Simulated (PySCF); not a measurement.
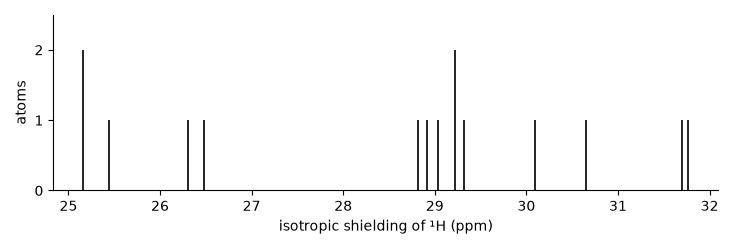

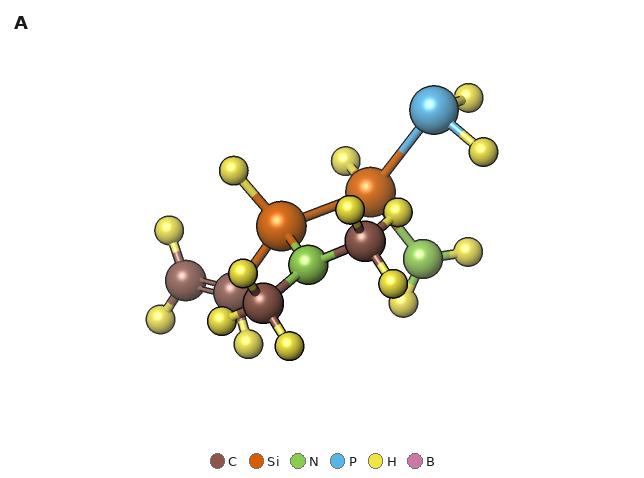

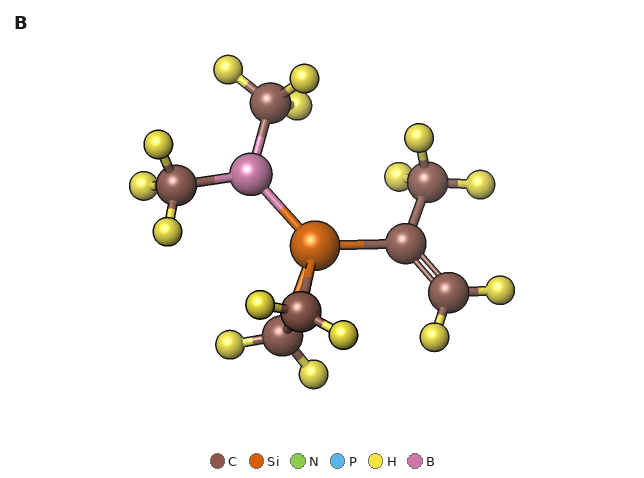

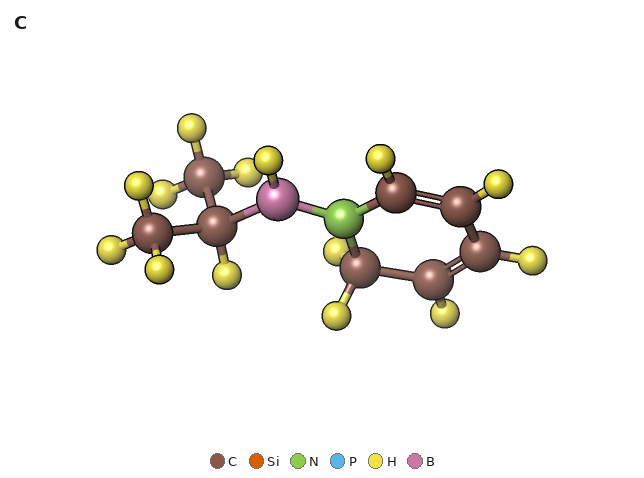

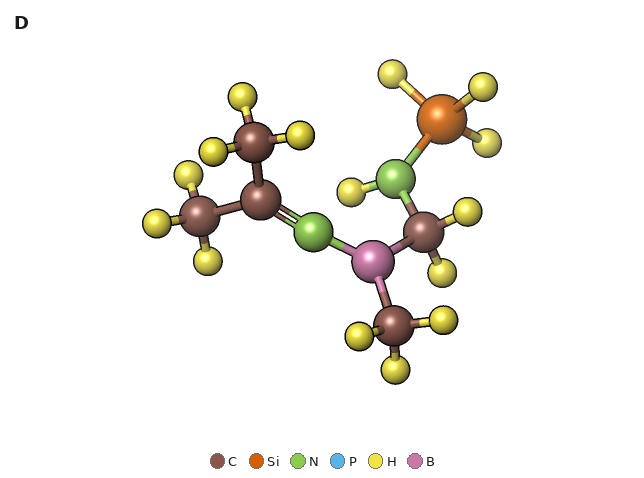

The sticks are computed shieldings of one of the molecules, for one fixed geometry (GFN2-xTB) with near-equal lines merged to their mean. Low shielding means a high chemical shift. Method: GIAO PBE0/pcSseg-1 NMR shielding, non-relativistic, gas phase (PySCF 2.14.0).

Which molecule gives this pattern?

Answer. A, `C=C[Si@@H](N(C)C)[Si@H](N)P`. Its 15 H atoms give lines at 25.16 (2 atoms), 25.44, 26.31, 26.48, 28.82, 28.91, 29.03, 29.23 (2 atoms), 29.32, 30.10, 30.65, 31.69, 31.76 ppm.

The geometry is semi-empirical. Around B, P, Si such bond lengths and angles can be off by a tenth of an ångström or more and by several degrees, and values that hang on the shape move with them.

Time and hardware: 4 timed runs behind this (PBE0/pcSseg-1 NMR shielding; inputs of 24 atoms) took 1.8 to 2.5 min of wall time each, on one thread of Arm Neoverse N1. The hosts were shared with other jobs, which can slow a run.
